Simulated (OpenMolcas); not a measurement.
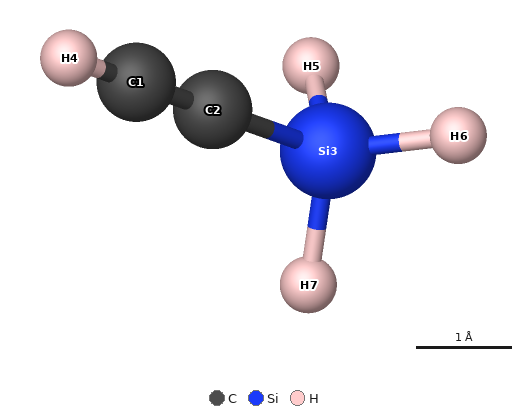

Fig. 1: The structure (ball-and-stick view, seen at a tilt; atoms are numbered from 1 in the order of the input).

**Single-point calculation of C₂H₄Si (charge +1) (part 1 of 2)**

System: C₂H₄Si, charge +1, multiplicity 2.
Method: HF/6-311+G**, UHF (OpenMolcas 26.06).

The run did not end well. The geometry is that of the parent species in another charge or spin state. The geometry comes from this level: PBE0-D4/def2-TZVP.

## What the program printed
```
--- Start Module: gateway ---

                                              &GATEWAY

                       available to each process: 1.9 GB of memory, 1 thread

 Basis Set     1 Label: C.6-311PGSS
 Basis set is read from library:.
 basistype.tbl is not found

 Basis Set     2 Label: SI.6-311PGSS
 Basis set is read from library:.
 basistype.tbl is not found

 Basis Set     3 Label: H.6-311PGSS
 Basis set is read from library:.
 basistype.tbl is not found

++    Symmetry information:
      ---------------------

                    Character Table for C1

                             E
                    a        1  x, y, xy, Rz, z, xz, Ry, yz, Rx, I
--

++    Basis set information:
      ----------------------

      Basis set label: C.6-311PGSS.........

      Electronic valence basis set:
      ------------------
      Associated Effective Charge   6.000000 au
      Associated Actual Charge      6.000000 au
      Nuclear Model: Point charge

      Shell  nPrim  nBasis  Cartesian Spherical Contaminant
         s      12       5        X
         p       6       4        X
         d       1       1                 X

      Basis set label: SI.6-311PGSS.........

      Electronic valence basis set:
      ------------------
      Associated Effective Charge  14.000000 au
      Associated Actual Charge     14.000000 au
      Nuclear Model: Point charge

      Shell  nPrim  nBasis  Cartesian Spherical Contaminant
         s      13       7        X
         p      10       6        X
         d       1       1                 X

      Basis set label: H.6-311PGSS.........

      Electronic valence basis set:
      ------------------
      Associated Effective Charge   1.000000 au
      Associated Actual Charge      1.000000 au
      Nuclear Model: Point charge

      Shell  nPrim  nBasis  Cartesian Spherical Contaminant
         s       5       3        X
         p       1       1        X
--

++    Molecular structure info:
      -------------------------

                    ************************************************
                    **** Cartesian Coordinates / bohr, angstrom ****
                    ************************************************

     Center  Label                x              y              z                     x              y              z
        1      C1              -1.097364      -3.536433       0.325411             -0.580700      -1.871400       0.172200
        2      C2              -0.412905      -1.372886       0.117919             -0.218500      -0.726500       0.062400
        3      SI3              0.623232       1.897852      -0.196154              0.329800       1.004300      -0.103800
        4      H4              -1.702643      -5.449025       0.508903             -0.901000      -2.883500       0.269300
        5      H5              -0.178579       2.888068      -2.692860             -0.094500       1.528300      -1.425000
        6      H6              -0.532336       3.435711       1.842294             -0.281700       1.818100       0.974900
        7      H7               3.416436       2.008590       0.008315              1.807900       1.062900       0.004400

                    ***************************************
                    *    InterNuclear Distances / bohr    *
                    ***************************************

               1 C1            2 C2            3 SI3           4 H4            5 H5            6 H6
    1 C1       0.000000
    2 C2       2.278700        0.000000
    3 SI3      5.723979        3.445279        0.000000
    4 H4       2.014458        4.293158        7.738437        0.000000
    5 H5       7.157398        5.109904        2.803029        9.059867        0.000000
    6 H6       7.157583        5.109828        2.802787        9.060137        4.581776        0.000000
    7 H7       7.156970        5.109819        2.802866        9.059337        4.581917        4.581807

               7 H7
    7 H7       0.000000

                    *******************************************
                    *    InterNuclear Distances / angstrom    *
                    *******************************************

               1 C1            2 C2            3 SI3           4 H4            5 H5            6 H6
    1 C1       0.000000
    2 C2       1.205836        0.000000
    3 SI3      3.028999        1.823163        0.000000
    4 H4       1.066005        2.271841        4.095004        0.000000
    5 H5       3.787532        2.704045        1.483299        4.794275        0.000000
    6 H6       3.787630        2.704004        1.483171        4.794418        2.424572        0.000000
    7 H7       3.787306        2.704000        1.483213        4.793995        2.424646        2.424588

               7 H7
    7 H7       0.000000

                    **************************************
                    *    Valence Bond Angles / degree    *
                    **************************************
                          Atom centers                 Phi
                      2 C2       1 C1       4 H4       179.99
                      5 H5       3 SI3      6 H6       109.64
                      5 H5       3 SI3      7 H7       109.64
                      6 H6       3 SI3      7 H7       109.64
--

            Nuclear Potential Energy             83.04789072 au

--- Stop Module: gateway /rc=_RC_ALL_IS_WELL_ ---

--- Start Module: seward ---

                                              &SEWARD

                       available to each process: 1.9 GB of memory, 1 thread

               SEWARD will generate:
                  Multipole Moment integrals up to order  2
                  Kinetic Energy integrals
                  Nuclear Attraction integrals (point charge)
                  One-Electron Hamiltonian integrals
                  Velocity integrals
                  Orbital angular momentum around (  0.0058  -0.0520  -0.0090 )
                  Velocity quadrupole around (  0.0058  -0.0520  -0.0090 )
                  Two-Electron Repulsion integrals

                   Integrals are discarded if absolute value <: 1.00E-14
                   Integral cutoff threshold is set to       <: 1.00E-16

            Nuclear Potential Energy             83.04789072 au

      Basis set specifications :
      Symmetry species         a
      Basis functions           98

--- Stop Module: seward /rc=_RC_ALL_IS_WELL_ ---
--- Module seward spent 6 seconds ---

--- Start Module: scf ---

                                                &SCF

                       available to each process: 1.9 GB of memory, 1 thread

++    Input section:
      --------------

      Header of the integral files:

      Cartesian coordinates in angstrom:
      -----------------------------------------------------
      No.  Label        X            Y            Z
      -----------------------------------------------------
       1   C1        -0.58070000  -1.87140000   0.17220000
       2   C2        -0.21850000  -0.72650000   0.06240000
       3   SI3        0.32980000   1.00430000  -0.10380000
       4   H4        -0.90100000  -2.88350000   0.26930000
       5   H5        -0.09450000   1.52830000  -1.42500000
       6   H6        -0.28170000   1.81810000   0.97490000
       7   H7         1.80790000   1.06290000   0.00440000
      -----------------------------------------------------
      Nuclear repulsion energy =   83.04789072
--

++    Orbital specifications:
      -----------------------

      Symmetry species               1
                                     a
      Frozen orbitals                0
      Start temperature = 0.500
      End temperature   = 0.010
      Temperature Factor= 0.460
      Deleted orbitals               0
      Total number of orbitals      98
      Number of basis functions     98
--

      Molecular charge                           1.000

++    Optimization specifications:
      ----------------------------

      SCF Algorithm: Conventional USCF
      D(i)-D(i-1) density differences are used
      Number of density matrices in core                 5
      Maximum number of NDDO SCF iterations            400
      Maximum number of HF SCF iterations              400
      Threshold for SCF energy change             1.00E-10
      Threshold for density matrix                1.00E-07
      Threshold for Fock matrix                   1.00E-07
      Threshold for linear dependence             1.00E-09
      Threshold at which DIIS is turned on        1.50E-01
      Maximum depth in the DIIS procedure                5
      Maximum depth in the BFGS Hessian update          30
      Threshold at which QNR/C2DIIS is turned on  7.50E-02
      Threshold for Norm(delta) (QNR/C2DIIS)      1.00E-05
      All orbitals punched on: UHFORB
--

      Input vectors read from INPORB
      Orbital file label: *Guess orbitals

++ Convergence information
                               UHF SCF        iterations: Energy and convergence statistics

Iter     Tot. SCF        One-elec.       Two-elec.     Energy      Max Dij or  Max Fij      DNorm      TNorm      AccCon     Time
         Energy          Energy          Energy        Change      Delta Norm                                                in Sec.
   1  -361.401626033  -656.199203034   211.749686285   0.00E+00    1.09E-01*   1.52E+01*    6.21E+01   1.47E+02   None         0.
   2  -362.688981110  -648.103111213   202.366239387  -1.29E+00*   1.07E-01*   1.37E-01*    4.81E+03   1.43E+02   EDIIS        0.
   3  -365.247639601  -666.059007966   217.763477650  -2.56E+00*   4.02E-01*   3.78E-01*    4.81E+03   1.49E+02   EDIIS        1.
   4  -364.980979746  -657.316152922   209.287282460   2.67E-01*   6.39E-02*   2.02E-01*    2.61E+01   1.46E+02   EDIIS        0.
   5  -366.494974927  -662.360063783   212.817198139  -1.51E+00*   6.79E-02*   4.53E-02*    7.26E+01   1.47E+02   EDIIS        0.
   6  -366.507016128  -662.282909204   212.728002359  -1.20E-02*   8.24E-02*   4.88E-02*    4.57E-01   1.47E+02   EDIIS        1.
   7  -366.509387703  -662.281113916   212.723835497  -2.37E-03*   3.93E-02*   3.80E-02*    1.66E-01   1.47E+02   EDIIS        0.
   8  -366.521625533  -662.230226118   212.660709869  -1.22E-02*   9.84E-02*   3.27E-02*    2.23E-01   1.47E+02   EDIIS        0.
   9  -366.601989900  -662.297390957   212.647510340  -8.04E-02*   1.52E-01*   3.36E-02*    3.46E-01   1.47E+02   EDIIS        0.
  10  -366.608319686  -662.289830167   212.633619765  -6.33E-03*   9.13E-02*   1.86E-02*    1.47E-01   1.47E+02   EDIIS        0.

       Fermi aufbau procedure completed!
      nOcc(alpha)=   15
      nOcc(beta) =   14

  11  -366.610180696  -662.326595767   212.668524355  -1.86E-03*   3.11E-02*   1.66E-02*    9.49E-02   1.47E+02   c2DIIS       1.
  12  -366.611021758  -662.280821708   212.621909234  -8.41E-04*   3.06E-02*   3.28E-03*    6.71E-02   1.47E+02   QNRc2DIIS    0.
  13  -366.611175457  -662.323385375   212.664319202  -1.54E-04*   2.20E-02*   2.38E-03*    4.38E-02   1.47E+02   QNRc2DIIS    0.
  14  -366.611265682  -662.311449688   212.652293290  -9.02E-05*   3.08E-02*   1.18E-03*    3.20E-02   1.47E+02   QNRc2DIIS    0.
  15  -366.611310408  -662.303630196   212.644429071  -4.47E-05*   2.13E-03*   2.79E-04*    4.65E-02   1.47E+02   QNRc2DIIS    0.
  16  -366.611311915  -662.303224922   212.644022291  -1.51E-06*   4.38E-03*   2.27E-04*    3.73E-03   1.47E+02   QNRc2DIIS    0.
  17  -366.611313262  -662.303848241   212.644644263  -1.35E-06*   4.23E-04*   6.14E-05*    7.27E-03   1.47E+02   QNRc2DIIS    0.
  18  -366.611313313  -662.303880080   212.644676051  -5.06E-08*   2.56E-03*   5.60E-05*    4.14E-04   1.47E+02   QNRc2DIIS    0.
  19  -366.611313494  -662.303792245   212.644588035  -1.82E-07*   9.11E-04*   2.82E-05*    2.37E-03   1.47E+02   QNRc2DIIS    0.
  20  -366.611313534  -662.303822454   212.644618203  -3.98E-08*   1.36E-03*   2.23E-05*    7.71E-04   1.47E+02   QNRc2DIIS    0.
  21  -366.611313583  -662.303697393   212.644493093  -4.94E-08*   1.46E-04*   1.28E-05*    1.54E-03   1.47E+02   QNRc2DIIS    0.
  22  -366.611313586  -662.303795218   212.644590915  -2.89E-09*   2.79E-04*   9.51E-06*    1.34E-04   1.47E+02   QNRc2DIIS    0.
  23  -366.611313590  -662.303759927   212.644555621  -3.34E-09*   2.69E-05*   1.88E-06*    2.85E-04   1.47E+02   QNRc2DIIS    0.
  24  -366.611313590  -662.303778228   212.644573922  -1.07E-10*   1.66E-05*   7.20E-07*    4.45E-05   1.47E+02   QNRc2DIIS    0.
  25  -366.611313590  -662.303768512   212.644564206  -2.96E-11    1.87E-06    3.92E-07*    3.16E-05   1.47E+02   QNRc2DIIS    0.
  26  -366.611313590  -662.303771574   212.644567268  -1.93E-12    6.05E-06    1.74E-07*    3.21E-06   1.47E+02   QNRc2DIIS    0.
  27  -366.611313590  -662.303772092   212.644567786  -2.56E-12    1.15E-06    1.27E-07*    9.39E-06   1.47E+02   QNRc2DIIS    1.
  28  -366.611313590  -662.303773552   212.644569247  -3.41E-13    4.72E-07    1.29E-07*    1.16E-06   1.47E+02   QNRc2DIIS    1.
  29  -366.611313590  -662.303773471   212.644569166   5.68E-14*   3.36E-07    1.29E-07*    3.13E-07   1.47E+02   QNRc2DIIS    1.
  30  -366.611313590  -662.303773471   212.644569165  -5.68E-14    7.25E-07    1.30E-07*    2.46E-07   1.47E+02   QNRc2DIIS    1.
  31  -366.611313590  -662.303773451   212.644569146  -2.84E-13    7.13E-07    1.31E-07*    6.90E-07   1.47E+02   QNRc2DIIS    0.
  32  -366.611313590  -662.303773526   212.644569220   1.71E-13*   4.18E-07    1.29E-07*    9.93E-07   1.47E+02   QNRc2DIIS    0.
  33  -366.611313590  -662.303773465   212.644569159  -1.14E-13    2.88E-07    1.29E-07*    2.50E-07   1.47E+02   QNRc2DIIS    1.
  34  -366.611313590  -662.303773471   212.644569165  -1.14E-13    2.53E-07    1.29E-07*    1.57E-07   1.47E+02   QNRc2DIIS    0.
  35  -366.611313590  -662.303773472   212.644569166   3.41E-13*   2.42E-07    1.29E-07*    1.36E-07   1.47E+02   QNRc2DIIS    1.
  36  -366.611313590  -662.303773474   212.644569168  -4.55E-13    1.91E-07    1.29E-07*    1.33E-07   1.47E+02   QNRc2DIIS    0.
  37  -366.611313590  -662.303773475   212.644569169   2.27E-13*   2.72E-07    1.29E-07*    1.57E-07   1.47E+02   QNRc2DIIS    0.
  38  -366.611313590  -662.303773478   212.644569172  -2.27E-13    2.45E-07    1.29E-07*    1.43E-07   1.47E+02   QNRc2DIIS    0.
  39  -366.611313590  -662.303773479   212.644569173  -3.41E-13    2.37E-07    1.29E-07*    1.29E-07   1.47E+02   QNRc2DIIS    1.
  40  -366.611313590  -662.303773479   212.644569173   2.27E-13*   2.34E-07    1.29E-07*    1.25E-07   1.47E+02   QNRc2DIIS    1.
  41  -366.611313590  -662.303773480   212.644569174   0.00E+00    2.33E-07    1.29E-07*    1.24E-07   1.47E+02   QNRc2DIIS    1.
  42  -366.611313590  -662.303773480   212.644569174  -2.84E-13    2.44E-07    1.29E-07*    1.22E-07   1.47E+02   QNRc2DIIS    1.
  43  -366.611313590  -662.303773481   212.644569175   3.98E-13*   2.38E-07    1.29E-07*    1.26E-07   1.47E+02   QNRc2DIIS    1.
  44  -366.611313590  -662.303773481   212.644569175   5.68E-14*   2.37E-07    1.29E-07*    1.23E-07   1.47E+02   QNRc2DIIS    1.
  45  -366.611313590  -662.303773481   212.644569176  -1.14E-13    2.37E-07    1.28E-07*    1.22E-07   1.47E+02   QNRc2DIIS    1.
  46  -366.611313590  -662.303773482   212.644569176  -5.68E-14    2.37E-07    1.28E-07*    1.22E-07   1.47E+02   QNRc2DIIS    1.
  47  -366.611313590  -662.303773482   212.644569176  -3.41E-13    2.38E-07    1.28E-07*    1.22E-07   1.47E+02   QNRc2DIIS    0.
  48  -366.611313590  -662.303773482   212.644569176  -1.71E-13    2.37E-07    1.28E-07*    1.22E-07   1.47E+02   QNRc2DIIS    1.
  49  -366.611313590  -662.303773482   212.644569177   3.98E-13*   2.37E-07    1.28E-07*    1.22E-07   1.47E+02   QNRc2DIIS    1.
  50  -366.611313590  -662.303773483   212.644569177   5.68E-14*   2.37E-07    1.28E-07*    1.22E-07   1.47E+02   QNRc2DIIS    1.
  51  -366.611313590  -662.303773483   212.644569177  -5.68E-14    2.38E-07    1.28E-07*    1.22E-07   1.47E+02   QNRc2DIIS    1.
  52  -366.611313590  -662.303773483   212.644569177  -3.41E-13    2.38E-07    1.28E-07*    1.22E-07   1.47E+02   QNRc2DIIS    0.
  53  -366.611313590  -662.303773483   212.644569177   2.27E-13*   2.37E-07    1.28E-07*    1.22E-07   1.47E+02   QNRc2DIIS    1.
  54  -366.611313590  -662.303773483   212.644569177  -2.84E-13    2.37E-07    1.28E-07*    1.22E-07   1.47E+02   QNRc2DIIS    1.
  55  -366.611313590  -662.303773483   212.644569177   2.27E-13*   2.38E-07    1.28E-07*    1.22E-07   1.47E+02   QNRc2DIIS    1.
  56  -366.611313590  -662.303773483   212.644569177  -2.27E-13    2.38E-07    1.28E-07*    1.22E-07   1.47E+02   QNRc2DIIS    1.
  57  -366.611313590  -662.303773483   212.644569177   3.98E-13*   2.38E-07    1.28E-07*    1.22E-07   1.47E+02   QNRc2DIIS    1.
  58  -366.611313590  -662.303773483   212.644569177  -1.14E-13    2.37E-07    1.28E-07*    1.22E-07   1.47E+02   QNRc2DIIS    0.
  59  -366.611313590  -662.303773483   212.644569178   0.00E+00    2.37E-07    1.28E-07*    1.22E-07   1.47E+02   QNRc2DIIS    1.
  60  -366.611313590  -662.303773483   212.644569178   2.84E-13*   2.38E-07    1.28E-07*    1.22E-07   1.47E+02   QNRc2DIIS    1.
  61  -366.611313590  -662.303773483   212.644569178  -1.71E-13    2.38E-07    1.28E-07*    1.22E-07   1.47E+02   QNRc2DIIS    1.
  62  -366.611313590  -662.303773484   212.644569178  -5.68E-14    2.37E-07    1.28E-07*    1.22E-07   1.47E+02   QNRc2DIIS    1.
  63  -366.611313590  -662.303773484   212.644569178   5.68E-14*   2.37E-07    1.28E-07*    1.22E-07   1.47E+02   QNRc2DIIS    1.
  64  -366.611313590  -662.303773484   212.644569178   2.84E-13*   2.37E-07    1.28E-07*    1.22E-07   1.47E+02   QNRc2DIIS    1.
  65  -366.611313590  -662.303773484   212.644569178  -3.98E-13    2.37E-07    1.28E-07*    1.22E-07   1.47E+02   QNRc2DIIS    1.
  66  -366.611313590  -662.303773484   212.644569178  -1.71E-13    2.37E-07    1.28E-07*    1.22E-07   1.47E+02   QNRc2DIIS    1.
  67  -366.611313590  -662.303773484   212.644569178   4.55E-13*   2.37E-07    1.28E-07*    1.22E-07   1.47E+02   QNRc2DIIS    1.
  68  -366.611313590  -662.303773484   212.644569178   1.71E-13*   2.37E-07    1.28E-07*    1.22E-07   1.47E+02   QNRc2DIIS    1.
  69  -366.611313590  -662.303773484   212.644569178  -1.14E-13    2.37E-07    1.28E-07*    1.22E-07   1.47E+02   QNRc2DIIS    1.
  70  -366.611313590  -662.303773484   212.644569178  -5.68E-14    2.37E-07    1.28E-07*    1.22E-07   1.47E+02   QNRc2DIIS    1.
  71  -366.611313590  -662.303773484   212.644569178  -5.68E-14    2.37E-07    1.28E-07*    1.22E-07   1.47E+02   QNRc2DIIS    1.
  72  -366.611313590  -662.303773484   212.644569178   5.68E-14*   2.37E-07    1.28E-07*    1.22E-07   1.47E+02   QNRc2DIIS    1.
  73  -366.611313590  -662.303773484   212.644569178   5.68E-14*   2.37E-07    1.28E-07*    1.22E-07   1.47E+02   QNRc2DIIS    1.
  74  -366.611313590  -662.303773484   212.644569178  -2.84E-13    2.37E-07    1.28E-07*    1.22E-07   1.47E+02   QNRc2DIIS    1.
  75  -366.611313590  -662.303773484   212.644569178   1.71E-13*   2.37E-07    1.28E-07*    1.22E-07   1.47E+02   QNRc2DIIS    1.
  76  -366.611313590  -662.303773484   212.644569178   1.14E-13*   2.37E-07    1.28E-07*    1.22E-07   1.47E+02   QNRc2DIIS    1.
  77  -366.611313590  -662.303773484   212.644569178  -1.14E-13    2.37E-07    1.28E-07*    1.22E-07   1.47E+02   QNRc2DIIS    1.
  78  -366.611313590  -662.303773484   212.644569178   2.84E-13*   2.37E-07    1.28E-07*    1.22E-07   1.47E+02   QNRc2DIIS    1.
```

Cost: the OpenMolcas run behind this (7 atoms in its input) was stopped at its time limit after 2.9 min of wall time on one thread of Intel Xeon Platinum 8259CL (Skylake/Cascade Lake). Launch command: `pymolcas calc.inp > calc.log`. The host was shared with other jobs, which can slow a run.
